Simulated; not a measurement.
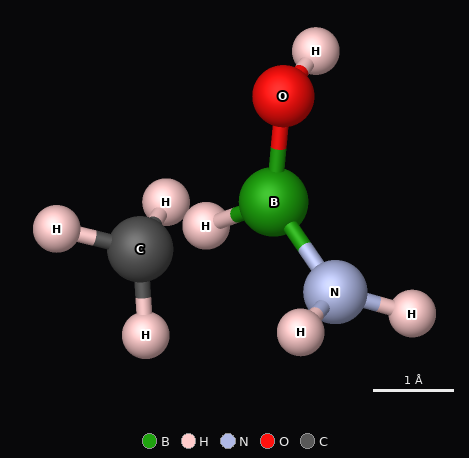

**Figure 1.** The input geometry (ball-and-stick view, seen at a tilt). Bond lengths as drawn: B–H 1.44 Å, B–N 1.55 Å, B–O 1.41 Å, C–H 1.11 Å, H–N 1.06 Å and H–O 1.01 Å.

**Geometry relaxation, with input and output: CH₇BNO (part 1 of 2)**

- system: CH₇BNO, multiplicity 2
- method: UKS PBE-D4/def2-SVP

The input holds or restrains some coordinates. It belongs to a series of runs on one base structure; here: pulled along the bonds that form and break, towards end B.

Input file
```yaml
crystal:
  periodic: [false, false, false]
  atoms:
    - { symbol: B, position_ang: [0.0, 0.0, 0.0] }
    - { symbol: H, position_ang: [0.0, 0.0, 1.44] }
    - { symbol: "N", position_ang: [1.3423, 0.0, -0.775] }
    - { symbol: H, position_ang: [1.8089, -0.9179, -1.0268] }
    - { symbol: H, position_ang: [1.7937, 0.9179, -1.0532] }
    - { symbol: O, position_ang: [-1.2211, 0.0, -0.705] }
    - { symbol: H, position_ang: [-1.7308, -0.8467, -0.4965] }
    - { symbol: C, position_ang: [0.0, 0.0, 2.85] }
    - { symbol: H, position_ang: [-0.5653, -0.8805, 3.2205] }
    - { symbol: H, position_ang: [1.0452, -0.0494, 3.2205] }
    - { symbol: H, position_ang: [-0.4798, 0.9298, 3.2205] }
magnetization:
  spin_polarized: true
  initial_magnetization: 1
basis:
  gaussian: { orbitals: def2-SVP }
hamiltonian:
  xc: pbe
  dispersion: d4
relax:
  f_tol: 0.15
  max_steps: 25
  restrain:
    - { distance: [1, 7], at: 1.11, k: 30.0 }
    - { distance: [0, 1], at: 2.39, k: 30.0 }
```

Hardware: 4 threads of Arm Neoverse V1, 24 GiB of memory available, shared host.

Launch command:
```bash
dft run input.yaml --threads 4 --pin off --max-ram 5120MiB --backend cpu --events-out ev --progress --plain --runs-dir out
```

The program's output
```
The last accepted step is kept in [file] (removed where the run ends without a failure and the disk answers)
Engine: dft, aarch64-unknown-linux-gnu
Functional definition: PBE
  parameter kappa = 0.804
  parameter beta = 0.06672455060314922
  exchange = pbe_x(kappa = kappa, mu = beta*pi^2/3)
  correlation = pbe_c(beta = beta)
1033 factors; their error is unknown
mean field evaluation 1: about -5337.8180 eV, gradient 5.8e1 eV
mean field evaluation 2: about -5290.6987 eV, gradient 1.1e2 eV
mean field evaluation 4: about -5351.5628 eV, gradient 8.9e0 eV
mean field evaluation 8: about -5351.9509 eV, gradient 1.4e-1 eV
mean field evaluation 16: about -5351.9136 eV, gradient 6.2e-4 eV
mean field -5351.91356474 eV, -196.6791958470 hartree, gradient 2.2e-5 eV, S^2 0.753811; 3 other end points of the search recorded, 0 dependent functions left out
the calculation of the forces begins
reference -5351.91360162 eV, -196.6791972022 hartree; 17, 16 occupied and 74, 75 virtual orbitals, 1033 factors
relax step   1: F+E_penalty+E_count = -5352.04956153 eV  Δ(F+E_penalty+E_count) = +0.000e0 eV  max|allowed force component| = 2.639e0 eV/Å  E_restraint = 14.88750000 eV  max|allowed force component, restraints' pulls added| = 3.843e1 eV/Å  Δτ_max = 0.0000 Å  (61 SCF iters, accepted)
  distance H 1 - C 7 = 1.4100 Å
  distance B 0 - H 1 = 1.4400 Å
these checks for a lower state are left out or cut short: starts, cluster_reference, orbital_swaps, neighbouring_geometries, increment
1033 factors; their error is unknown
mean field evaluation 32: about -5352.5116 eV, gradient 6.5e-1 eV
mean field -5352.48292036 eV, -196.7001192800 hartree, gradient 1.6e-5 eV, S^2 0.752955; 0 other end points of the search recorded, 0 dependent functions left out
[... from here on the field's lines of each further geometry are left out, up to the last ...]
relax step   2: F+E_penalty+E_count = -5352.61449987 eV  Δ(F+E_penalty+E_count) = -5.649e-1 eV  max|allowed force component| = 1.453e0 eV/Å  E_restraint = 5.53258482 eV  max|allowed force component, restraints' pulls added| = 2.257e1 eV/Å  Δτ_max = 0.1948 Å  (41 SCF iters, accepted)
relax step   3: F+E_penalty+E_count = -5352.70492323 eV  Δ(F+E_penalty+E_count) = -9.042e-2 eV  max|allowed force component| = 2.963e0 eV/Å  E_restraint = 0.85953491 eV  max|allowed force component, restraints' pulls added| = 5.578e0 eV/Å  Δτ_max = 0.1992 Å  (38 SCF iters, accepted)
relax step   4: F+E_penalty+E_count = -5353.33236301 eV  Δ(F+E_penalty+E_count) = -6.274e-1 eV  max|allowed force component| = 2.537e0 eV/Å  E_restraint = 0.04275142 eV  max|allowed force component, restraints' pulls added| = 2.653e0 eV/Å  Δτ_max = 0.1946 Å  (34 SCF iters, accepted)
relax step   5: F+E_penalty+E_count = -5353.79373661 eV  Δ(F+E_penalty+E_count) = -4.614e-1 eV  max|allowed force component| = 7.771e-1 eV/Å  E_restraint = 0.02961012 eV  max|allowed force component, restraints' pulls added| = 1.827e0 eV/Å  Δτ_max = 0.1947 Å  (36 SCF iters, accepted)
relax step   6: F+E_penalty+E_count = -5354.00516181 eV  Δ(F+E_penalty+E_count) = -2.114e-1 eV  max|allowed force component| = 1.128e0 eV/Å  E_restraint = 0.01648403 eV  max|allowed force component, restraints' pulls added| = 1.128e0 eV/Å  Δτ_max = 0.1939 Å  (36 SCF iters, accepted)
relax step   7: F+E_penalty+E_count = -5354.11522746 eV  Δ(F+E_penalty+E_count) = -1.101e-1 eV  max|allowed force component| = 1.229e0 eV/Å  E_restraint = 0.03013129 eV  max|allowed force component, restraints' pulls added| = 1.697e0 eV/Å  Δτ_max = 0.1917 Å  (31 SCF iters, accepted)
relax step   8: F+E_penalty+E_count = -5354.14062190 eV  Δ(F+E_penalty+E_count) = -2.539e-2 eV  max|allowed force component| = 1.758e0 eV/Å  E_restraint = 0.00231110 eV  max|allowed force component, restraints' pulls added| = 1.758e0 eV/Å  Δτ_max = 0.1914 Å  (31 SCF iters, accepted)
relax step   9: F+E_penalty+E_count = -5354.17670823 eV  Δ(F+E_penalty+E_count) = -3.609e-2 eV  max|allowed force component| = 7.003e-1 eV/Å  E_restraint = 0.00015604 eV  max|allowed force component, restraints' pulls added| = 7.020e-1 eV/Å  Δτ_max = 0.2000 Å  (31 SCF iters, accepted)
relax step  10: F+E_penalty+E_count = -5354.20555566 eV  Δ(F+E_penalty+E_count) = -2.885e-2 eV  max|allowed force component| = 2.843e-1 eV/Å  E_restraint = 0.00052883 eV  max|allowed force component, restraints' pulls added| = 2.843e-1 eV/Å  Δτ_max = 0.1999 Å  (31 SCF iters, accepted)
relax step  11: F+E_penalty+E_count = -5354.20919439 eV  Δ(F+E_penalty+E_count) = -3.639e-3 eV  max|allowed force component| = 1.629e-1 eV/Å  E_restraint = 0.00018188 eV  max|allowed force component, restraints' pulls added| = 1.629e-1 eV/Å  Δτ_max = 0.0615 Å  (30 SCF iters, accepted)
relax step  12: F+E_penalty+E_count = -5354.21347405 eV  Δ(F+E_penalty+E_count) = -4.280e-3 eV  max|allowed force component| = 2.187e-1 eV/Å  E_restraint = 0.00123600 eV  max|allowed force component, restraints' pulls added| = 1.526e-1 eV/Å  Δτ_max = 0.1100 Å  (30 SCF iters, accepted)
relax step  13: F+E_penalty+E_count = -5354.21726821 eV  Δ(F+E_penalty+E_count) = -3.794e-3 eV  max|allowed force component| = 2.693e-1 eV/Å  E_restraint = 0.00054611 eV  max|allowed force component, restraints' pulls added| = 2.693e-1 eV/Å  Δτ_max = 0.1404 Å  (31 SCF iters, accepted)
relax step  14: F+E_penalty+E_count = -5354.22024484 eV  Δ(F+E_penalty+E_count) = -2.977e-3 eV  max|allowed force component| = 1.933e-1 eV/Å  E_restraint = 0.00035402 eV  max|allowed force component, restraints' pulls added| = 1.933e-1 eV/Å  Δτ_max = 0.0455 Å  (30 SCF iters, accepted)
the calculation of the forces begins
reference -5354.09196701 eV, -196.7592506537 hartree; 17, 16 occupied and 74, 75 virtual orbitals, 1033 factors
relax step  15: F+E_penalty+E_count = -5354.22182686 eV  Δ(F+E_penalty+E_count) = -1.582e-3 eV  max|allowed force component| = 1.375e-1 eV/Å  E_restraint = 0.00028356 eV  max|allowed force component, restraints' pulls added| = 1.375e-1 eV/Å  Δτ_max = 0.0397 Å  (31 SCF iters, accepted)
  distance H 1 - C 7 = 1.1080 Å
  distance B 0 - H 1 = 2.3939 Å
```

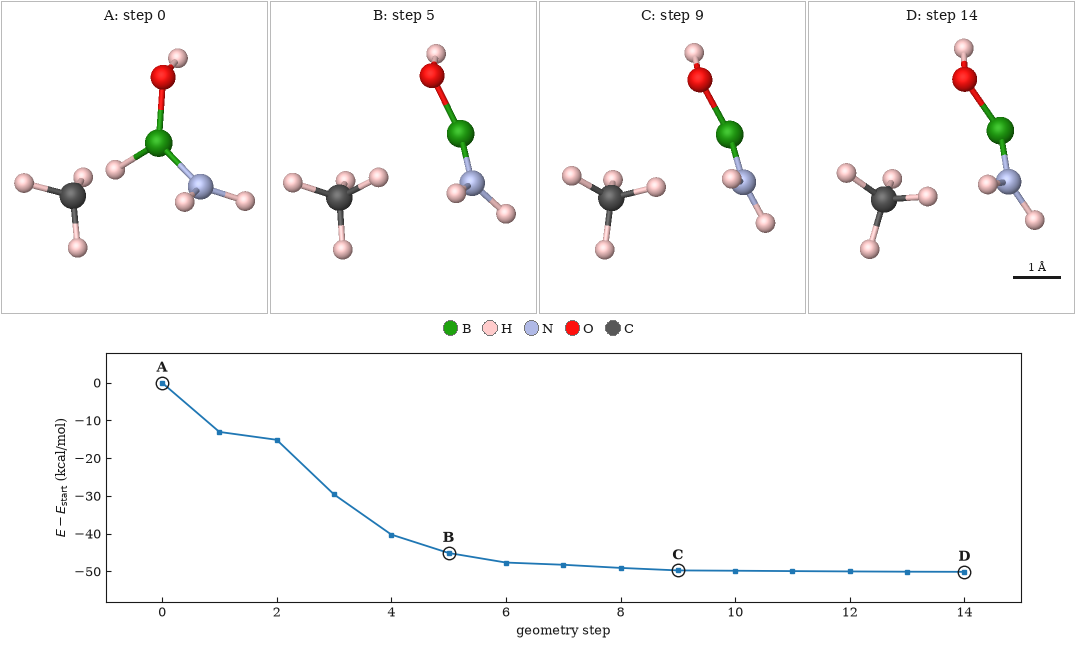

**Figure 2.** Frames of the restrained relaxation (ball-and-stick view, seen at a tilt) above the curves, on which the letters mark them (the first geometry is step 0 here and step 1 in the log).

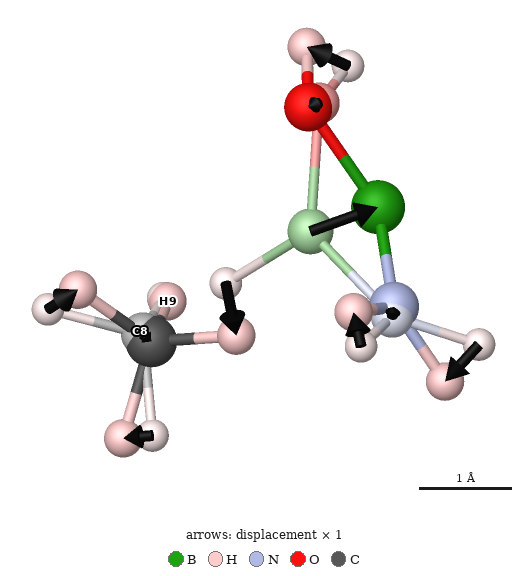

**Figure 3.** Start (faint) and end (solid) with the displacements as black arrows, at true length (ball-and-stick view, seen at a tilt). The two geometries are laid on each other by the best rigid fit. The energy falls by 50.1 kcal/mol in 14 geometry steps. The largest force component goes from 2.6 to 0.14 eV/Å. B1 moves most after the best rigid fit: 0.79 Å. By element the largest moves are B 0.79 Å, H 0.66 Å, O 0.16 Å, N 0.14 Å, C 0.12 Å. Among the contacts that change: B1–H2 1.440 → 2.394 Å, H2–C8 1.410 → 1.108 Å, B1–N3 1.550 → 1.401 Å, N3–H4 1.060 → 1.020 Å. Among the angles that change: H4–N3–H5 120.0° → 114.4°, B1–N3–H5 120.0° → 123.2°, N3–B1–O6 120.0° → 122.6°. (Atoms are counted from 1 in the order of the input.)

```
1033 factors; their error is unknown
mean field -5354.09192928 eV, -196.7592492672 hartree, gradient 1.4e-5 eV, S^2 0.752472; 1 other end points of the search recorded, 0 dependent functions left out
the calculation of the forces begins
reference -5354.09196701 eV, -196.7592506537 hartree; 17, 16 occupied and 74, 75 virtual orbitals, 1033 factors
Total energy: -5354.22186458 eV, -196.7640243016 hartree
Atom 0 at    -0.046189    -0.581100    -0.525448 Å, force    -0.102174     0.033805    -0.115040 eV/Å
Atom 1 at     0.467794    -0.291271     1.794564 Å, force     0.041259     0.016312     0.086397 eV/Å
Atom 2 at     1.242049    -0.084967    -0.764950 Å, force     0.130427     0.043068    -0.030217 eV/Å
Atom 3 at     2.079393    -0.651098    -0.631554 Å, force    -0.065769     0.071588    -0.026080 eV/Å
Atom 4 at     1.426303     0.882463    -1.064860 Å, force    -0.028231    -0.137457     0.056603 eV/Å
Atom 5 at    -1.173838     0.180323    -0.690441 Å, force    -0.092826    -0.114861     0.047158 eV/Å
Atom 6 at    -1.981718    -0.318736    -0.471196 Å, force     0.134692     0.080366    -0.037634 eV/Å
Atom 7 at     0.091088    -0.055984     2.809678 Å, force    -0.024261     0.006298     0.024107 eV/Å
Atom 8 at    -0.537928    -0.889652     3.174742 Å, force     0.008226    -0.004982    -0.006076 eV/Å
Atom 9 at     0.940870     0.095056     3.501770 Å, force     0.005502    -0.003459    -0.000345 eV/Å
Atom 10 at    -0.514725     0.868167     2.762696 Å, force    -0.006846     0.009322     0.001127 eV/Å
Dipole moment:     0.104639     0.046102    -0.040771 e Å
```

Trajectory as extended XYZ (Å, eV, eV/Å), 15 frames, from step=1 to step=15
```
11
Properties=species:S:1:pos:R:3:forces:R:3 step=1 energy=-5352.04956
B     0.0000    0.0000    0.0000    1.2016  -0.5055  -2.6388
H     0.0000    0.0000    1.4400   -0.0314  -0.1101   0.9319
N     1.3423    0.0000   -0.7750   -1.2692   0.5123   0.7651
H     1.8089   -0.9179   -1.0268   -0.5640   1.5731   0.3001
H     1.7937    0.9179   -1.0532   -0.3579  -1.5768   0.3157
O    -1.2211    0.0000   -0.7050    0.6526  -1.5075   0.6294
H    -1.7308   -0.8467   -0.4965    0.3861   1.5504   0.0884
C     0.0000    0.0000    2.8500    0.0164   0.0798   0.3713
H    -0.5653   -0.8805    3.2205   -0.0291  -0.0259  -0.2534
H     1.0452   -0.0494    3.2205    0.0172  -0.0037  -0.2773
H    -0.4798    0.9298    3.2205   -0.0223   0.0140  -0.2323
11
Properties=species:S:1:pos:R:3:forces:R:3 step=2 energy=-5352.61450
B     0.0107   -0.0071   -0.1571    0.9652  -1.1358  -0.4387
H     0.0005   -0.0015    1.6348    0.0102  -0.0760   1.4534
N     1.3462    0.0037   -0.7876   -0.8683   0.5914   0.0431
H     1.8066   -0.9047   -1.0256   -0.3155   1.0966   0.1809
H     1.7944    0.9071   -1.0522   -0.0486  -0.9513  -0.0063
O    -1.2344   -0.0079   -0.7283    0.0391  -0.6877  -0.6544
H    -1.7307   -0.8371   -0.4918    0.2261   1.0778   0.2334
C     0.0000    0.0006    2.8506    0.0074   0.0770  -0.6275
H    -0.5657   -0.8809    3.2173    0.0150   0.0326  -0.0763
H     1.0458   -0.0494    3.2171   -0.0369   0.0007  -0.0743
H    -0.4803    0.9304    3.2177    0.0064  -0.0253  -0.0334
```

Timing: the PBE-D4/def2-SVP relaxation behind this (11 atoms in its input) took 20 s (wall time) on 4 threads of Arm Neoverse V1. The machine was shared, so the time is rough. The program was a development build.
